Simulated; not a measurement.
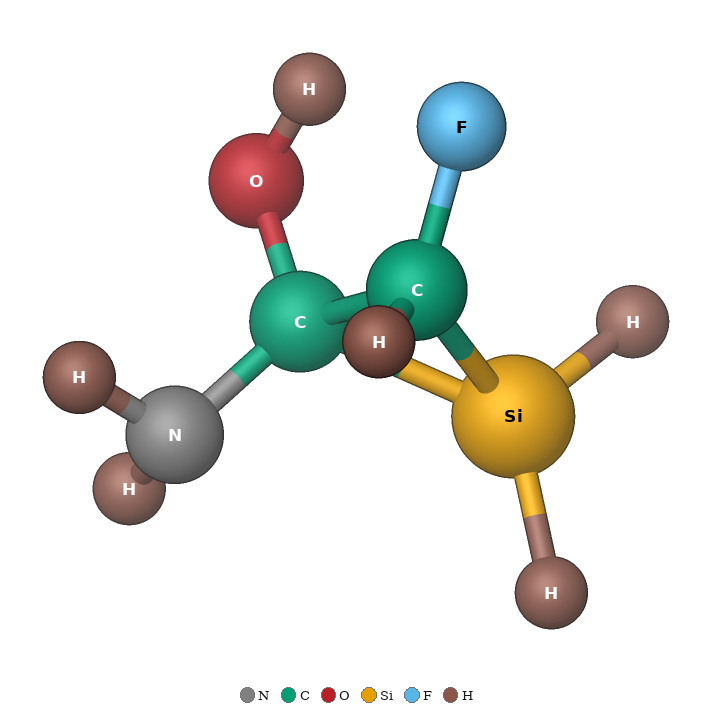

The picture comes from a calculation with the program.

The picture shows a molecular structure as a ball-and-stick model.

What does the picture show?

It has 12 atoms: 2 carbon, 6 hydrogen, 1 fluorine, 1 nitrogen, 1 oxygen and 1 silicon (C₂H₆FNOSi). Its SMILES string is `N[C@]1(O)[SiH2][C@H]1F`. Independent rings (smallest set): 1 of 3 members. Among its groups: alcohol, primary amine, C–F bond, Si–H bond. The point group is C1. Coordination, clear cases only: 1 N trigonal pyramidal; 1 O bent.

Timing: the run behind this (12 atoms in its input) took 24 s of wall time on 4 threads of Arm Neoverse V2. The host was shared with other jobs. The program was a development build.
